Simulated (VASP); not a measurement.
System: KCl, space group P1 (No. 1), 2 atoms in the cell, rocksalt type, strained and displaced.

Space group P1 (No. 1). a = 4.349 Å, b = 4.384 Å, c = 4.437 Å, α = 119.28°, β = 91.17°, γ = 118.34°
```json
{"atom": "K", "site": "1a", "symmetry": "1", "x": "0.0113", "y": "0.0143", "z": "0.0159"}
{"atom": "Cl", "site": "1a", "symmetry": "1", "x": "0.4918", "y": "0.9917", "z": "0.4975"}
```

Method: DFT, LDA, plane waves, PAW, 6×6×6 k mesh, 520 eV cutoff (VASP 6.6.1).

What does the calculation give for the electronic structure?

There is a gap; over the k points computed it is 4.76 eV (direct among those points). The upper group of valence states starts about 1.2 eV under the valence-band top, with a gap beneath it; it holds about 6 electrons a cell. Within the window shown, the tallest peak of the filled states lies 0.4 eV under the valence-band top, at about 8.4 states per eV and cell.

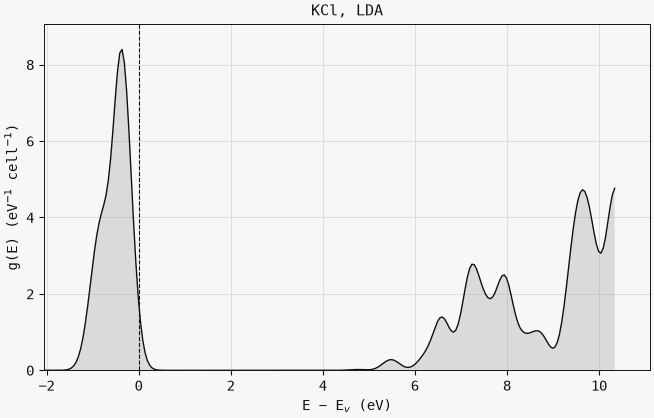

Density of states. Energies are counted from the top of the valence band. The curve is built from the levels of the k mesh with Gaussians 0.4 eV wide, which also blur the band edges.

Run time: the LDA single point behind this (2 atoms in its input) took 1.8 min (wall time) on one MPI rank of Intel Xeon Platinum 8488C. The command was `mpirun -np 1 vasp_std`. The host was shared with other jobs, which can slow a run.
